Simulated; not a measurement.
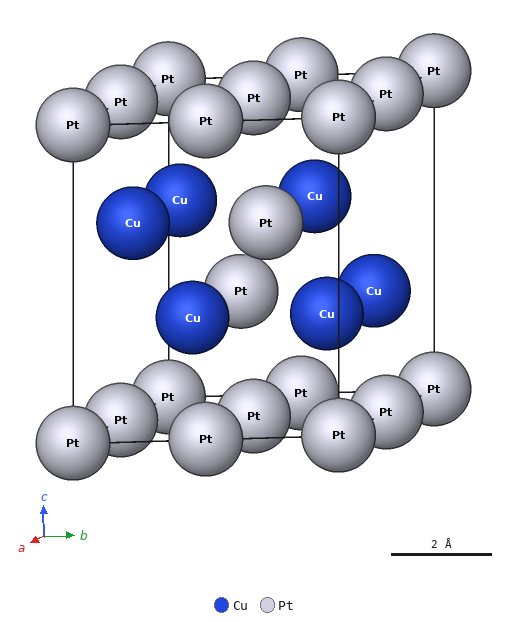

**Figure 1.** The structure as given in the input (spheres-only view of the cell of the calculation, seen slightly off an axis). An atom can appear more than once, as a periodic image.

# Geometry relaxation of CuPt (part 1 of 2)

- system: CuPt (12 atoms in the cell)
- method: DFT PBE, scalar-relativistic, plane waves, PAW, no spin polarisation

The structure was built on a prototype by a generator; it need not be a known phase. It belongs to a series of runs on one base structure; here: elements placed on the fcc lattice at random, relaxed further on a centred mesh.

Input:
```yaml
crystal:
  lattice:
    - [-3.8439037683, -3.843578861, 0.0001644792]
    - [-8.40466e-05, 3.8434984284, 3.842634643]
    - [-3.7755290001, 3.775368572, -3.77442074]
  atoms:
    - { symbol: Cu, position: [0.8272249157, 0.1634968046, 0.6641898317] }
    - { symbol: Cu, position: [0.3330973222, 0.1634775066, 0.6641813795] }
    - { symbol: Cu, position: [0.6622389839, 0.3279030556, 0.3395008875] }
    - { symbol: Cu, position: [0.3331643783, 0.669380821, 0.6640523585] }
    - { symbol: Cu, position: [0.6624098693, 0.8339310036, 0.339347372] }
    - { symbol: Cu, position: [0.1682382214, 0.8338050093, 0.3393204607] }
    - { symbol: Pt, position: [0.4976341785, 0.9985772241, 0.0018001362] }
    - { symbol: Pt, position: [0.9976427209, 0.9984740435, 0.0017424622] }
    - { symbol: Pt, position: [0.1643398993, 0.3318803505, 0.3495551714] }
    - { symbol: Pt, position: [0.4975912727, 0.4985008649, 0.0017298846] }
    - { symbol: Pt, position: [0.997642957, 0.4985310294, 0.0018269184] }
    - { symbol: Pt, position: [0.8311541256, 0.6653968035, 0.6539507545] }
  symmetry: { detect: false }
basis:
  ecutwfc: 420
kpoints:
  mp_grid: { grid: [5, 5, 3] }
hamiltonian:
  xc: pbe
scf:
  occupations: { method: gaussian, width: 0.1 }
  lower_state_search: "off"
output:
  forces: true
  stress: true
  eigenvalues: true
relax:
  adjacent_minimum: "off"
  f_tol: 0.04
  max_steps: 25
  cell: { stress_tol: 0.3 }
```

Hardware: 4 threads of Arm Neoverse V1, 24 GiB of memory available, shared host.

Run as:
```bash
dft run input.yaml --threads 4 --pin off --max-ram 9216MiB --backend cpu --events-out ev --progress --plain --runs-dir out
```

Output:
```
Engine: dft, aarch64-unknown-linux-gnu
Pseudopotentials: kind: paw
Pseudopotential: Cu, paw, valence charge 19, recommended cutoff 420 eV (normal), Cu.paw
Pseudopotential: Pt, paw, valence charge 18, recommended cutoff 420 eV (normal), Pt.paw
Functional definition: PBE
  parameter kappa = 0.804
  parameter beta = 0.06672455060314922
  exchange = pbe_x(kappa = kappa, mu = beta*pi^2/3)
  correlation = pbe_c(beta = beta)
Crystal: 12 atoms, lattice volume = 167.295 Å³
Basis set: ecut = 420 eV, 3267 PW (Γ), exchange–correlation on 80×80×90 points (8 copies of the dense FFT grid, shifted against one another)
Bands: 134, of which v1, the nominal top of the filled ones, is band 111 counted from 1 (110 counted from 0)
Symmetry: 1 space group operations
k-points: 38 of 75 (time reversal used)
Non-local potential: Cu, projectors of the file, l = 0: 3, l = 1: 2, l = 2: 3, l = 3: 1
Non-local potential: Pt, projectors of the file, l = 0: 3, l = 1: 2, l = 2: 2, l = 3: 1
PAW form: soft (Blöchl's): semilocal exchange-correlation on the pseudo side does not see the compensation charge
PAW one-centre angular grid: Cu, 590 points (default); XC on 64 Gauss nodes
PAW one-centre angular grid: Pt, 590 points (default); XC on 64 Gauss nodes
Initial density: superposition of atomic densities (neutral atoms: chi_scale 0, normalization atom), corrected by the library's trained network
Initial wavefunctions: pseudopotential atomic-orbital guess
Functional: x = pbe(κ = 0.804, μ = 0.2195149727645171), c = pbe(β = 0.06672455060314922)
SCF iter   1: F=—  HF=-114890.708588 eV  |F-HF|=—  |Δ(HF+E_count)|=         —  Δρ=1.68e-2  dr2=1.25e0  ethr=1.77e-3  ⟨swp⟩=5.0  Hψ=15721  notcnv=0  defer=348
preconditioner: auto → Kerker (q_TF=auto, 2.860 Å⁻¹)  [metal: Δε(μ)=0.079 eV  Ē_g=9.257 eV  σ=0.100 eV  W_gap=0.41  n_scr=70 (ndim 8)  ℏωp=32.2 eV  f_vac=0.000  D(μ)=4.65/eV (n_scr^D=22)]
SCF iter   2: F=—  HF=-114890.639221 eV  |F-HF|=—  |Δ(HF+E_count)|=   6.94e-2  Δρ=6.79e-3  dr2=3.66e-1  ethr=5.65e-4  ⟨swp⟩=1.0  Hψ=5890  notcnv=0  defer=367
SCF iter   3: F=—  HF=-114890.612563 eV  |F-HF|=—  |Δ(HF+E_count)|=   2.67e-2  Δρ=2.84e-3  dr2=2.60e-2  ethr=1.65e-4  ⟨swp⟩=1.0  Hψ=4561  notcnv=0  defer=367
SCF iter   4: F=—  HF=-114890.609364 eV  |F-HF|=—  |Δ(HF+E_count)|=   3.20e-3  Δρ=1.55e-3  dr2=6.99e-3  ethr=1.17e-5  ⟨swp⟩=2.4  Hψ=7248  notcnv=0  defer=367
SCF iter   5: F=—  HF=-114890.607941 eV  |F-HF|=—  |Δ(HF+E_count)|=   1.42e-3  Δρ=7.94e-4  dr2=2.69e-3  ethr=3.15e-6  ⟨swp⟩=2.1  Hψ=6809  notcnv=0  defer=367
SCF iter   6: F=—  HF=-114890.607829 eV  |F-HF|=—  |Δ(HF+E_count)|=   1.12e-4  Δρ=5.86e-4  dr2=1.01e-3  ethr=1.21e-6  ⟨swp⟩=1.7  Hψ=4931  notcnv=0  defer=367
SCF iter   7: F=—  HF=-114890.607757 eV  |F-HF|=—  |Δ(HF+E_count)|=   7.17e-5  Δρ=1.21e-4  dr2=3.62e-5  ethr=4.57e-7  ⟨swp⟩=1.0  Hψ=4516  notcnv=0  defer=367
SCF iter   8: F=—  HF=-114890.607990 eV  |F-HF|=—  |Δ(HF+E_count)|=   2.33e-4  Δρ=3.28e-5  dr2=3.79e-6  ethr=1.63e-8  ⟨swp⟩=2.3  Hψ=6692  notcnv=0  defer=374
SCF iter   9: F=—  HF=-114890.607990 eV  |F-HF|=—  |Δ(HF+E_count)|=   2.18e-7  Δρ=1.07e-5  dr2=4.37e-7  ethr=1.71e-9  ⟨swp⟩=1.0  Hψ=4515  notcnv=0  defer=374
SCF iter  10: F=-114890.607990 eV  HF=-114890.607990 eV  |F-HF|=2.92e-8  |Δ(HF+E_count)|=   4.73e-8  Δρ=3.52e-6  dr2=3.42e-8  ethr=4.50e-11  ⟨swp⟩=8.4  Hψ=21084  notcnv=0
SCF 1 converged in 10 iterations: F = -114890.607990 eV  dr2 = 3.42e-8
  greatest PAW one-centre occupation: 1.000 electrons in one spin orbital (limit 2), on the Pt atom at site 7 (counted from 0), in its partial waves of l = 0
relax step   1: F+E_penalty+E_count = -114890.60799002 eV  Δ(F+E_penalty+E_count) = +0.000e0 eV  max|allowed force component| = 9.153e-2 eV/Å  Δτ_max = 0.0000 Å  P = +0.679 GPa  Ω = 167.295 Å³  (10 SCF iters, dr2 threshold 1.00e-7 eV, accepted)
Crystal: 12 atoms, lattice volume = 168.274 Å³
Basis set: ecut = 420 eV, 3269 PW (Γ), exchange–correlation on 80×80×90 points (8 copies of the dense FFT grid, shifted against one another)
Initial density: handed on by an earlier stage of this run
Initial wavefunctions: those handed on with the density
iter 1 solved again at ethr=3.76e-6 eV; its pass at ethr=3.10e-3 eV (dr2=8.34e-3 eV) is discarded
SCF iter   1: F=—  HF=-114890.621685 eV  |F-HF|=—  |Δ(HF+E_count)|=         —  Δρ=2.46e-3  dr2=8.05e-3  ethr=3.76e-6  ⟨swp⟩=2.1  Hψ=23661  notcnv=0
preconditioner: auto → Kerker (q_TF=auto, 2.857 Å⁻¹)  [metal: Δε(μ)=0.021 eV  Ē_g=9.161 eV  σ=0.100 eV  W_gap=0.12  n_scr=72 (ndim 8)  ℏωp=32.1 eV  f_vac=0.000  D(μ)=10.23/eV (n_scr^D=108)]
SCF iter   2: F=—  HF=-114890.620828 eV  |F-HF|=—  |Δ(HF+E_count)|=   8.58e-4  Δρ=9.85e-4  dr2=1.50e-3  ethr=3.63e-6  ⟨swp⟩=1.0  Hψ=5092  notcnv=0
SCF iter   3: F=—  HF=-114890.620628 eV  |F-HF|=—  |Δ(HF+E_count)|=   2.00e-4  Δρ=4.40e-4  dr2=3.33e-4  ethr=6.74e-7  ⟨swp⟩=2.4  Hψ=8006  notcnv=0
SCF iter   4: F=—  HF=-114890.620821 eV  |F-HF|=—  |Δ(HF+E_count)|=   1.93e-4  Δρ=1.37e-4  dr2=5.25e-5  ethr=1.50e-7  ⟨swp⟩=2.4  Hψ=7481  notcnv=0
SCF iter   5: F=—  HF=-114890.620812 eV  |F-HF|=—  |Δ(HF+E_count)|=   9.20e-6  Δρ=4.24e-5  dr2=6.56e-6  ethr=2.36e-8  ⟨swp⟩=2.6  Hψ=7963  notcnv=0
SCF iter   6: F=-114890.620810 eV  HF=-114890.620811 eV  |F-HF|=9.65e-7  |Δ(HF+E_count)|=   9.23e-7  Δρ=2.10e-5  dr2=1.18e-6  ethr=5.41e-10  ⟨swp⟩=5.1  Hψ=20120  notcnv=0
SCF 2 converged in 6 iterations: F = -114890.620810 eV  dr2 = 1.18e-6
relax step   2: F+E_penalty+E_count = -114890.62080982 eV  Δ(F+E_penalty+E_count) = -1.282e-2 eV  max|allowed force component| = 6.236e-2 eV/Å  Δτ_max = 0.0120 Å  P = -0.492 GPa  Ω = 168.274 Å³  energy of the carried Pulay correction = -5.802e-4 eV  (6 SCF iters, dr2 threshold 1.20e-6 eV, accepted)
Crystal: 12 atoms, lattice volume = 167.803 Å³
Basis set: ecut = 420 eV, 3221 PW (Γ), exchange–correlation on 80×80×90 points (8 copies of the dense FFT grid, shifted against one another)
iter 1 solved again at ethr=3.45e-6 eV; its pass at ethr=3.10e-3 eV (dr2=7.65e-3 eV) is discarded
SCF iter   1: F=—  HF=-114890.623518 eV  |F-HF|=—  |Δ(HF+E_count)|=         —  Δρ=1.19e-3  dr2=7.59e-3  ethr=3.45e-6  ⟨swp⟩=2.5  Hψ=18266  notcnv=0
preconditioner: auto → Kerker (q_TF=auto, 2.859 Å⁻¹)  [metal: Δε(μ)=0.028 eV  Ē_g=9.181 eV  σ=0.100 eV  W_gap=0.16  n_scr=72 (ndim 8)  ℏωp=32.2 eV  f_vac=0.000  D(μ)=9.95/eV (n_scr^D=96)]
SCF iter   2: F=—  HF=-114890.623124 eV  |F-HF|=—  |Δ(HF+E_count)|=   3.94e-4  Δρ=5.73e-4  dr2=2.58e-3  ethr=3.42e-6  ⟨swp⟩=1.0  Hψ=5092  notcnv=0
SCF iter   3: F=—  HF=-114890.622897 eV  |F-HF|=—  |Δ(HF+E_count)|=   2.27e-4  Δρ=2.10e-4  dr2=3.15e-4  ethr=1.16e-6  ⟨swp⟩=1.7  Hψ=5218  notcnv=0
SCF iter   4: F=—  HF=-114890.623093 eV  |F-HF|=—  |Δ(HF+E_count)|=   1.96e-4  Δρ=1.84e-4  dr2=3.57e-5  ethr=1.42e-7  ⟨swp⟩=2.2  Hψ=7869  notcnv=0
SCF iter   5: F=—  HF=-114890.623083 eV  |F-HF|=—  |Δ(HF+E_count)|=   1.01e-5  Δρ=3.83e-5  dr2=5.02e-6  ethr=1.61e-8  ⟨swp⟩=2.0  Hψ=7545  notcnv=0
SCF iter   6: F=-114890.623082 eV  HF=-114890.623082 eV  |F-HF|=1.70e-7  |Δ(HF+E_count)|=   6.21e-7  Δρ=1.28e-5  dr2=1.54e-7  ethr=4.49e-10  ⟨swp⟩=5.6  Hψ=19865  notcnv=0
SCF 3 converged in 6 iterations: F = -114890.623082 eV  dr2 = 1.54e-7
relax step   3: F+E_penalty+E_count = -114890.62308228 eV  Δ(F+E_penalty+E_count) = -2.272e-3 eV  max|allowed force component| = 1.967e-2 eV/Å  Δτ_max = 0.0063 Å  P = +0.078 GPa  Ω = 167.803 Å³  energy of the carried Pulay correction = -3.018e-4 eV  (6 SCF iters, dr2 threshold 9.97e-7 eV, accepted)
Initial wavefunctions: pseudopotential atomic-orbital guess (no wavefunctions were taken with the density)
iter 1 solved again at ethr=1.84e-8 eV; its pass at ethr=3.10e-3 eV (dr2=4.07e-5 eV) is discarded
SCF iter   1: F=—  HF=-114890.622966 eV  |F-HF|=—  |Δ(HF+E_count)|=         —  Δρ=1.62e-4  dr2=1.18e-6  ethr=1.84e-8  ⟨swp⟩=3.3  Hψ=30907  notcnv=0
preconditioner: auto → Kerker (q_TF=auto, 2.859 Å⁻¹)  [metal: Δε(μ)=0.010 eV  Ē_g=9.199 eV  σ=0.100 eV  W_gap=0.05  n_scr=72 (ndim 8)  ℏωp=32.2 eV  f_vac=0.000  D(μ)=10.29/eV (n_scr^D=108)]
SCF iter   2: F=—  HF=-114890.623297 eV  |F-HF|=—  |Δ(HF+E_count)|=   3.31e-4  Δρ=8.21e-5  dr2=2.97e-7  ethr=5.34e-10  ⟨swp⟩=1.9  Hψ=6064  notcnv=0
SCF iter   3: F=—  HF=-114890.623326 eV  |F-HF|=—  |Δ(HF+E_count)|=   2.97e-5  Δρ=8.55e-6  dr2=4.04e-8  ethr=1.34e-10  ⟨swp⟩=1.9  Hψ=7610  notcnv=0
iter 4 did not close the SCF: its close was put off for the readings that it lacked (scf_convergence_deferred on its scf_iter line)
SCF iter   4: F=-114890.623327 eV  HF=-114890.623327 eV  |F-HF|=8.73e-11  |Δ(HF+E_count)|=   1.56e-7  Δρ=1.35e-6  dr2=3.01e-9  ethr=1.82e-11  ⟨swp⟩=2.0  Hψ=6770  notcnv=0
iter 5 did not close the SCF: its close was put off for the readings that it lacked (scf_convergence_deferred on its scf_iter line)
SCF iter   5: F=-114890.623327 eV  HF=-114890.623327 eV  |F-HF|=1.31e-10  |Δ(HF+E_count)|=   1.19e-9  Δρ=4.11e-7  dr2=3.60e-10  ethr=1.36e-12  ⟨swp⟩=2.1  Hψ=7601  notcnv=0
SCF iter   6: F=-114890.623327 eV  HF=-114890.623327 eV  |F-HF|=1.46e-11  |Δ(HF+E_count)|=  2.91e-11  Δρ=1.38e-7  dr2=3.52e-11  ethr=1.00e-12  ⟨swp⟩=2.0  Hψ=13236  notcnv=0
SCF 4 converged in 6 iterations: F = -114890.623327 eV  dr2 = 3.52e-11
relax step   4: F+E_penalty+E_count = -114890.62332656 eV  Δ(F+E_penalty+E_count) = -2.443e-4 eV  max|allowed force component| = 1.969e-2 eV/Å  Δτ_max = 0.0000 Å  P = +0.077 GPa  Ω = 167.803 Å³  stress off target by 8.71e-2 GPa  SCF on the basis re-selected at this cell (its energy is not comparable with the rows above)  (6 SCF iters)
```

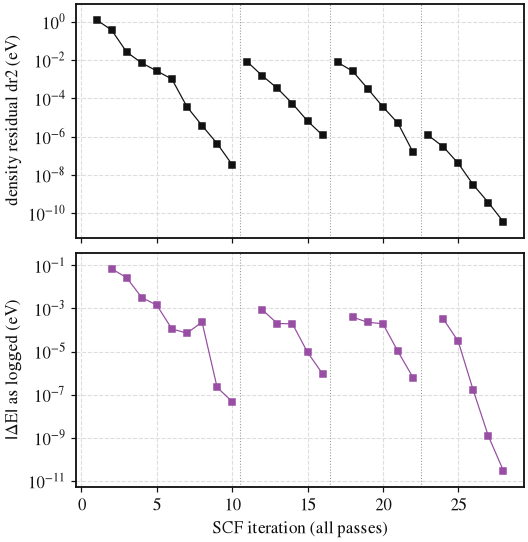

**Figure 2.** Convergence of the self-consistent field: density residual dr2 and size of the energy change against the SCF iteration. The dotted lines part the SCF passes of the relaxation: geometry steps, rejected trials and re-solves on a re-selected basis. The passes take 10, 6, 6 and 6 iterations.

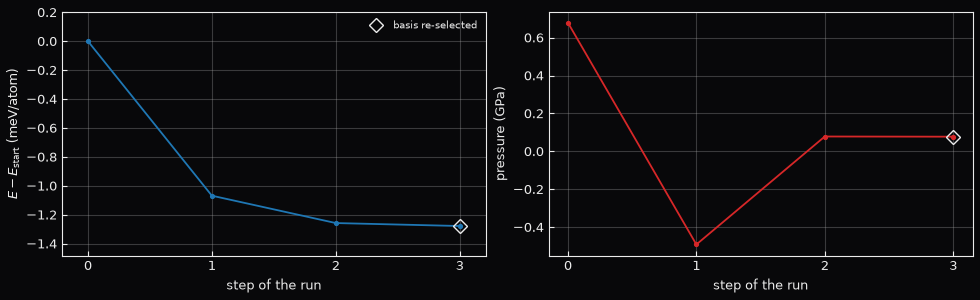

**Figure 3.** Progress of the relaxation, step by step (the first geometry is step 0 here and step 1 in the log).

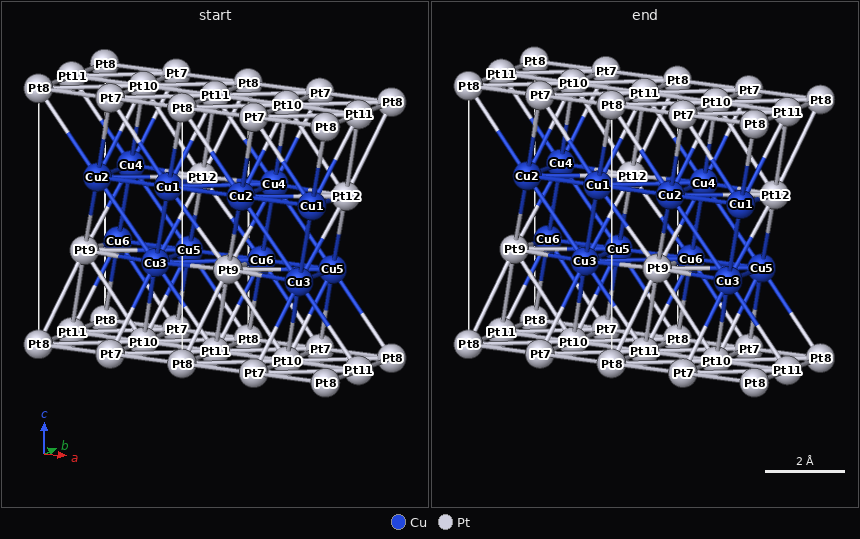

**Figure 4.** Before (left) and after (right) the relaxation, at one scale (ball-and-stick view of the cell of the calculation, repeated 2 × 1 × 1, seen slightly off an axis). The largest moves relative to the cell, 0.010 Å, are those of Cu1, Cu2, Cu5 and Cu6. By element the largest moves are Cu 0.010 Å, Pt 0.006 Å. The volume changes by +0.3 %, with a 5.436 → 5.417 Å (−0.3 %), b 5.435 → 5.417 Å (−0.3 %), c 6.539 → 6.603 Å (+1.0 %). Among the contacts that change: Cu1–Pt11 2.713 → 2.737 Å, Cu4–Pt11 2.715 → 2.737 Å, Pt10–Pt12 2.763 → 2.783 Å, Cu1–Pt7 2.698 → 2.718 Å. The space group stays P-3m1 (No. 164). Over 2 geometry steps the energy falls by 1.3 meV per atom. The largest force component goes from 0.092 to 0.02 eV/Å. Pressure: 0.68 GPa at the start and 0.08 GPa at the end. A last SCF at the same geometry on a re-selected plane-wave basis shifts the energy by next to nothing (0.0 meV per atom). (Atoms are counted from 1 in the order of the input.)

```
basis re-selected at this cell: Δ(F+E_penalty+E_count) = -2.443e-4 eV, ΔP = -0.001 GPa vs the last step (what re-selecting the basis moved, of the pressure what is left beyond the Pulay correction that the steps carried, after the strain that the cell walked since its last selection, with what the two solves' SCF thresholds leave and, on support functions, any second-order correction that the steps lacked; it is no measure of the basis error at this ecutwfc). This SCF's stress stands 8.71e-2 GPa from its target on what of the cell is left free (relax.cell.stress_tol is 3.00e-1 GPa) and its largest allowed force component is 1.97e-2 eV/Å (relax.f_tol is 4.00e-2 eV/Å): within both
SCF converged after 6 iterations
Free energy (F): -114890.623327 eV
Harris-Foulkes:  -114890.623327 eV  (|F-HF|=1.46e-11)
Internal energy: -114890.571871 eV  (E = F + TS)
E sigma→0 (E₀):  -114890.597599 eV
Entropy (-TS):   -0.051456 eV (-4.288 meV/atom)
Fermi energy:    19.271746 eV
--- Per-component energies (eV) ---
  E_band       = -2998.119710
  E_kinetic    = 5623.837405
  E_local      = -34541.681563  (includes V_loc(G=0)·N_el)
  E_nonlocal   = 3552.997818
  E_hartree    = 14671.146641
  E_xc         = -2106.042906
  E_vxc        = -2507.723915  (∫ρ·V_xc dr)
  E_paw        = -66715.020654  (= ΣΔE_a)
  E_vpaw       = -4467.846301  (= ΣTr[D̂ρ^β])
  E_aug_tail   = 0.002972  (compensation charges beyond the density's cutoff)
  E_ewald      = -35375.811584
  E_smearing   = -0.051456  (= −TS)
  E_closure    = -0.000000  (closes the sum)
  Σ components = -114890.623327   (vs F -114890.623327, Δ=0.00e0)
--- Forces (eV/Å), atoms counted from 1 ---
  atom   1  Cu     0.00993983     0.00213650    -0.00291213
  atom   2  Cu    -0.00196973    -0.00978253    -0.00289826
  atom   3  Cu     0.00221885    -0.00303687    -0.00831991
  atom   4  Cu    -0.00232415     0.00274377     0.00856696
  atom   5  Cu     0.00239336     0.00949626     0.00236810
  atom   6  Cu    -0.00988787    -0.00202532     0.00271847
  atom   7  Pt     0.00002485     0.00068345     0.00069344
  atom   8  Pt    -0.00018424    -0.00090527    -0.00001426
  atom   9  Pt     0.01900702    -0.01881030     0.01969482
  atom  10  Pt    -0.00007909     0.00012599    -0.00045926
  atom  11  Pt    -0.00050629     0.00006057    -0.00003850
  atom  12  Pt    -0.01863252     0.01931376    -0.01939942
  max |Σ_I F_I| component: 5.64e-8 eV/Å
--- Stress (GPa, compression-positive) ---
        0.074835       0.011277      -0.008293
        0.011277       0.075957       0.006980
       -0.008293       0.006980       0.080893
  P = ⅓ Tr σ = 0.0772 GPa (0.772 kbar)
--- Band table (eV; the first three rows and the last of 38) ---
```

Time and hardware: the PBE cell relaxation behind this (12 atoms in its input) took 2.1 min of wall time on 4 threads of Arm Neoverse V1. The machine was shared with other jobs. The program was a development build.
